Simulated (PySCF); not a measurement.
# Me2Se: NMR shifts in solvents, part 2 of 2

PySCF 2.14.0. Atoms count from 0. The steps go on from the part before.

## Step 10: Shielding tensors: PBE0/pcSseg-1 in acetone

Job settings and geometry (Å):

```
{"job": {"kind": "nmr", "xc": "PBE0", "basis": "pcSseg-1", "solvent": "acetone", "pop": false}, "charge": 0, "multiplicity": 1}
C      1.449037     0.082049     0.137885
Se     0.053533     0.614751    -1.099752
C     -1.442468    -0.069762    -0.071556
H      1.455068    -1.008740     0.273044
H      2.407647     0.392272    -0.300121
H      1.321920     0.581410     1.108746
H     -1.358623    -1.157477     0.062361
H     -2.355854     0.150583    -0.640830
H     -1.503150     0.426905     0.907092
```

With the program's defaults for keys left out, this is: GIAO PBE0/pcSseg-1 NMR shielding, non-relativistic, IEF-PCM acetone.

The program printed:

```text
coarse grid: 32528 points
cycle   1  E = -2480.7007552373  dE = -1.022e+00  |g| = 6.829e-01  |ddm| = 2.637e+00
cycle   2  E = -2480.7017982209  dE = -1.043e-03  |g| = 4.436e-01  |ddm| = 3.808e-01
cycle   3  E = -2480.7200730720  dE = -1.827e-02  |g| = 1.255e-01  |ddm| = 3.084e-01
cycle   4  E = -2480.7232057873  dE = -3.133e-03  |g| = 1.983e-02  |ddm| = 1.195e-01
cycle   5  E = -2480.7233105462  dE = -1.048e-04  |g| = 2.409e-03  |ddm| = 1.741e-02
cycle   6  E = -2480.7233114839  dE = -9.377e-07  |g| = 5.394e-04  |ddm| = 3.274e-03
final grid: 67728 points
cycle   7  E = -2480.7233099238  dE = -2.532e-08  |g| = 5.888e-04  |ddm| = 1.502e-03
cycle   8  E = -2480.7233099268  dE = -2.958e-09  |g| = 6.621e-04  |ddm| = 1.214e-03
cycle   9  E = -2480.7233099717  dE = -4.490e-08  |g| = 3.522e-05  |ddm| = 5.389e-04
cycle  10  E = -2480.7233099720  dE = -3.324e-10  |g| = 9.113e-06  |ddm| = 4.411e-05
converged SCF energy = -2480.7233099720

GIAO shielding tensors (ppm)
atom      isotropic    diamagn.    paramagn.     s11        s22        s33       span
  0 C      169.264     247.662     -78.397    152.071    167.749    187.973     35.903
  1 Se    1819.516    2998.377   -1178.862   1559.547   1611.291   2287.708    728.161
  2 C      169.243     247.676     -78.433    152.036    167.734    187.960     35.923
  3 H       29.258      29.288      -0.030     23.401     26.735     37.639     14.238
  4 H       29.582      28.221       1.361     23.818     26.128     38.799     14.981
  5 H       29.239      29.248      -0.008     23.363     26.719     37.636     14.273
  6 H       29.250      29.288      -0.038     23.383     26.731     37.635     14.252
  7 H       29.582      28.234       1.348     23.819     26.129     38.798     14.979
  8 H       29.246      29.264      -0.018     23.379     26.724     37.634     14.254
```

Wall time 5 s (1 thread, shared host).

In short: δ C0 16.2, Se1 0, H3 1.88 ppm (means over like atoms).

## Step 11: Shielding tensors: PBE0/pcSseg-1 in dichloromethane

Settings changed since step 10:

```diff
@@ -1,2 +1,2 @@
-{"job": {"kind": "nmr", "xc": "PBE0", "basis": "pcSseg-1", "solvent": "acetone", "pop": false}, "charge": 0, "multiplicity": 1}
+{"job": {"kind": "nmr", "xc": "PBE0", "basis": "pcSseg-1", "solvent": "dichloromethane", "pop": false}, "charge": 0, "multiplicity": 1}
 C      1.449037     0.082049     0.137885
```

With the program's defaults for keys left out, this is: GIAO PBE0/pcSseg-1 NMR shielding, non-relativistic, IEF-PCM dichloromethane.

The program printed:

```text
coarse grid: 32528 points
cycle   1  E = -2480.7002300029  dE = -1.022e+00  |g| = 6.830e-01  |ddm| = 2.637e+00
cycle   2  E = -2480.7013649039  dE = -1.135e-03  |g| = 4.433e-01  |ddm| = 3.813e-01
cycle   3  E = -2480.7195596020  dE = -1.819e-02  |g| = 1.259e-01  |ddm| = 3.080e-01
cycle   4  E = -2480.7227272632  dE = -3.168e-03  |g| = 2.022e-02  |ddm| = 1.208e-01
cycle   5  E = -2480.7228369116  dE = -1.096e-04  |g| = 2.395e-03  |ddm| = 1.794e-02
cycle   6  E = -2480.7228378364  dE = -9.247e-07  |g| = 5.447e-04  |ddm| = 3.248e-03
final grid: 67728 points
cycle   7  E = -2480.7228362719  dE = -2.528e-08  |g| = 5.945e-04  |ddm| = 1.521e-03
cycle   8  E = -2480.7228362747  dE = -2.787e-09  |g| = 6.702e-04  |ddm| = 1.234e-03
cycle   9  E = -2480.7228363213  dE = -4.660e-08  |g| = 3.639e-05  |ddm| = 5.504e-04
cycle  10  E = -2480.7228363216  dE = -3.351e-10  |g| = 9.448e-06  |ddm| = 4.495e-05
converged SCF energy = -2480.7228363216

GIAO shielding tensors (ppm)
atom      isotropic    diamagn.    paramagn.     s11        s22        s33       span
  0 C      169.184     247.655     -78.471    152.111    167.625    187.815     35.704
  1 Se    1814.460    2998.283   -1183.823   1557.509   1602.984   2282.887    725.378
  2 C      169.164     247.670     -78.506    152.079    167.612    187.801     35.723
  3 H       29.277      29.313      -0.035     23.428     26.760     37.645     14.217
  4 H       29.593      28.240       1.353     23.847     26.145     38.787     14.940
  5 H       29.258      29.271      -0.013     23.389     26.743     37.641     14.252
  6 H       29.269      29.312      -0.043     23.410     26.756     37.641     14.231
  7 H       29.593      28.253       1.340     23.848     26.146     38.787     14.939
  8 H       29.264      29.288      -0.023     23.406     26.749     37.639     14.233
```

It took 5 s on 1 thread, shared host.

In short: δ C0 16.1, Se1 0, H3 1.87 ppm (means over like atoms).

## Step 12: Shielding tensors: WP04/pcSseg-1 in chloroform

Settings changed since step 11:

```diff
@@ -1,2 +1,2 @@
-{"job": {"kind": "nmr", "xc": "PBE0", "basis": "pcSseg-1", "solvent": "dichloromethane", "pop": false}, "charge": 0, "multiplicity": 1}
+{"job": {"kind": "nmr", "xc": "WP04", "basis": "pcSseg-1", "solvent": "chloroform", "pop": false}, "charge": 0, "multiplicity": 1}
 C      1.449037     0.082049     0.137885
```

Level: GIAO WP04/pcSseg-1 NMR shielding, non-relativistic, IEF-PCM chloroform.

The program printed:

```text
coarse grid: 32528 points
cycle   1  E = -2495.4901064336  dE = -1.009e+00  |g| = 5.466e-01  |ddm| = 2.649e+00
cycle   2  E = -2495.4587270156  dE =  3.138e-02  |g| = 5.575e-01  |ddm| = 8.475e-01
cycle   3  E = -2495.5387520740  dE = -8.003e-02  |g| = 1.234e-01  |ddm| = 4.916e-01
cycle   4  E = -2495.5425552443  dE = -3.803e-03  |g| = 4.751e-02  |ddm| = 1.592e-01
cycle   5  E = -2495.5428619344  dE = -3.067e-04  |g| = 3.949e-03  |ddm| = 4.828e-02
cycle   6  E = -2495.5428653307  dE = -3.396e-06  |g| = 5.106e-04  |ddm| = 4.973e-03
final grid: 67728 points
cycle   7  E = -2495.5428520526  dE = -2.030e-08  |g| = 4.883e-04  |ddm| = 1.399e-03
cycle   8  E = -2495.5428519930  dE =  5.960e-08  |g| = 7.057e-04  |ddm| = 1.177e-03
cycle   9  E = -2495.5428521257  dE = -1.327e-07  |g| = 7.378e-05  |ddm| = 6.367e-04
cycle  10  E = -2495.5428521267  dE = -1.047e-09  |g| = 2.260e-06  |ddm| = 5.635e-05
cycle  11  E = -2495.5428521267  dE =  7.276e-12  |g| = 1.098e-06  |ddm| = 3.769e-06
converged SCF energy = -2495.5428521267

GIAO shielding tensors (ppm)
atom      isotropic    diamagn.    paramagn.     s11        s22        s33       span
  0 C      154.170     248.568     -94.398    137.234    151.446    173.829     36.595
  1 Se    1586.406    3004.771   -1418.365   1317.625   1364.707   2076.885    759.260
  2 C      154.153     248.585     -94.432    137.206    151.438    173.815     36.609
  3 H       29.612      30.363      -0.751     24.322     27.199     37.315     12.993
  4 H       29.998      28.535       1.463     24.873     26.655     38.467     13.593
  5 H       29.594      30.292      -0.697     24.288     27.184     37.311     13.023
  6 H       29.605      30.359      -0.754     24.307     27.195     37.312     13.005
  7 H       29.999      28.554       1.445     24.874     26.656     38.466     13.592
  8 H       29.600      30.314      -0.713     24.303     27.189     37.310     13.007
```

Wall time 5.2 s (1 thread, shared host).

Key values: δ C0 19.0, Se1 0, H3 1.81 ppm (means over like atoms).

## Step 13: Shielding tensors: wB97X-D/pcSseg-1 in chloroform

Settings changed since step 12:

```diff
@@ -1,2 +1,2 @@
-{"job": {"kind": "nmr", "xc": "WP04", "basis": "pcSseg-1", "solvent": "chloroform", "pop": false}, "charge": 0, "multiplicity": 1}
+{"job": {"kind": "nmr", "xc": "wB97X-D", "basis": "pcSseg-1", "solvent": "chloroform", "pop": false}, "charge": 0, "multiplicity": 1}
 C      1.449037     0.082049     0.137885
```

With the program's defaults for keys left out, this is: GIAO wB97X-D/pcSseg-1 NMR shielding, non-relativistic, IEF-PCM chloroform.

The program printed:

```text
coarse grid: 32528 points
cycle   1  E = -2481.1356031237  dE = -9.969e-01  |g| = 6.398e-01  |ddm| = 2.588e+00
cycle   2  E = -2481.1477017833  dE = -1.210e-02  |g| = 3.069e-01  |ddm| = 2.609e-01
cycle   3  E = -2481.1516096544  dE = -3.908e-03  |g| = 6.534e-02  |ddm| = 1.309e-01
cycle   4  E = -2481.1519273233  dE = -3.177e-04  |g| = 7.895e-03  |ddm| = 4.668e-02
cycle   5  E = -2481.1519425259  dE = -1.520e-05  |g| = 2.866e-03  |ddm| = 1.318e-02
cycle   6  E = -2481.1519448862  dE = -2.360e-06  |g| = 7.017e-04  |ddm| = 3.251e-03
final grid: 67728 points
cycle   7  E = -2481.1516787746  dE = -1.158e-06  |g| = 7.818e-04  |ddm| = 1.929e-03
cycle   8  E = -2481.1516788369  dE = -6.229e-08  |g| = 6.269e-04  |ddm| = 9.497e-04
cycle   9  E = -2481.1516789347  dE = -9.778e-08  |g| = 6.066e-05  |ddm| = 4.216e-04
cycle  10  E = -2481.1516789358  dE = -1.141e-09  |g| = 3.484e-05  |ddm| = 1.041e-04
cycle  11  E = -2481.1516789360  dE = -1.819e-10  |g| = 5.791e-06  |ddm| = 3.682e-05
converged SCF energy = -2481.1516789360

GIAO shielding tensors (ppm)
atom      isotropic    diamagn.    paramagn.     s11        s22        s33       span
  0 C      170.285     247.515     -77.230    153.517    170.092    187.246     33.729
  1 Se    1800.448    2998.450   -1198.003   1552.052   1558.873   2290.418    738.365
  2 C      170.262     247.529     -77.267    153.480    170.078    187.227     33.746
  3 H       29.474      29.531      -0.057     23.643     26.999     37.780     14.137
  4 H       29.806      28.371       1.435     24.063     26.343     39.012     14.949
  5 H       29.453      29.486      -0.032     23.605     26.980     37.775     14.170
  6 H       29.465      29.530      -0.065     23.626     26.994     37.775     14.149
  7 H       29.807      28.385       1.422     24.064     26.343     39.013     14.949
  8 H       29.461      29.504      -0.044     23.622     26.987     37.773     14.152
```

It took 6.6 s on 1 thread, shared host.

Key values: δ C0 15.0, Se1 0, H3 1.78 ppm (means over like atoms).

## Step 14: Run by run: NMR shifts

Isotropic shieldings (ppm), means over like atoms, with basis size and wall time:

```tsv
run	C0	H3	Se1	functions	time
PBE0/pcSseg-1 in chloroform	169.1	29.40	1807	105	5.1 s
PBE0/pcSseg-1 in dimethylsulfoxide	169.3	29.35	1822	105	4.9 s
PBE0/pcSseg-1 in water	169.3	29.35	1823	105	5.2 s
PBE0/pcSseg-1 in acetonitrile	169.3	29.35	1821	105	5 s
PBE0/pcSseg-1 in benzene	168.8	29.44	1793	105	5.1 s
PBE0/pcSseg-1 in methanol	169.3	29.35	1821	105	4.9 s
PBE0/pcSseg-1 in cyclohexane	168.8	29.45	1791	105	5.4 s
PBE0/pcSseg-1 in tetrahydrofuran	169.1	29.38	1813	105	6 s
PBE0/pcSseg-1 in acetone	169.3	29.36	1820	105	5 s
PBE0/pcSseg-1 in dichloromethane	169.2	29.38	1814	105	5 s
WP04/pcSseg-1 in chloroform	154.2	29.73	1586	105	5.2 s
wB97X-D/pcSseg-1 in chloroform	170.3	29.58	1800	105	6.6 s
```

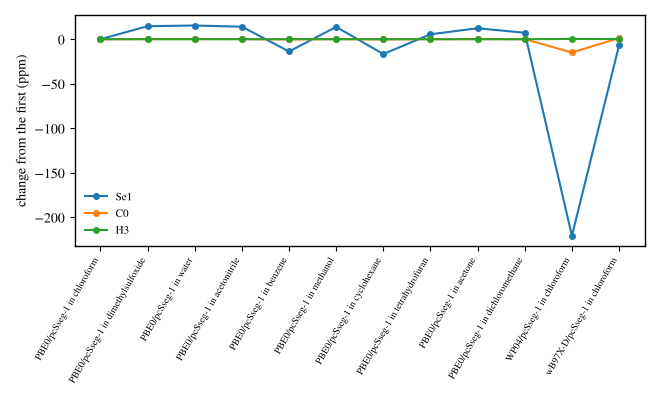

How the tabulated atoms move from run to run.

## Step 15: Outcome

This closing draws on all 2 parts.

| quantity | value |
| --- | --- |
| 13C shifts against TMS (PBE0/pcSseg-1, chloroform, means over atoms taken as alike) | 16.1 ppm |
| 1H shifts against TMS (PBE0/pcSseg-1, chloroform, means over atoms taken as alike) | 1.85 ppm |
| shieldings of Se (PBE0/pcSseg-1, chloroform) | Se1 1807.2 ppm |
| range of the shielding of Se1 (PBE0/pcSseg-1 runs) | 1791 to 1823 ppm |

What this shows: At PBE0/pcSseg-1: The widest tensor belongs to Se1: span 721 ppm, with a paramagnetic part of -1191 ppm. At one level, PBE0/pcSseg-1: Across the 10 runs the shielding of Se1 moves most, between 1791 (PBE0/pcSseg-1 in cyclohexane) and 1823 ppm (PBE0/pcSseg-1 in water). Spin-orbit coupling is left out, which matters for shieldings and couplings at and beside the heavy atoms.
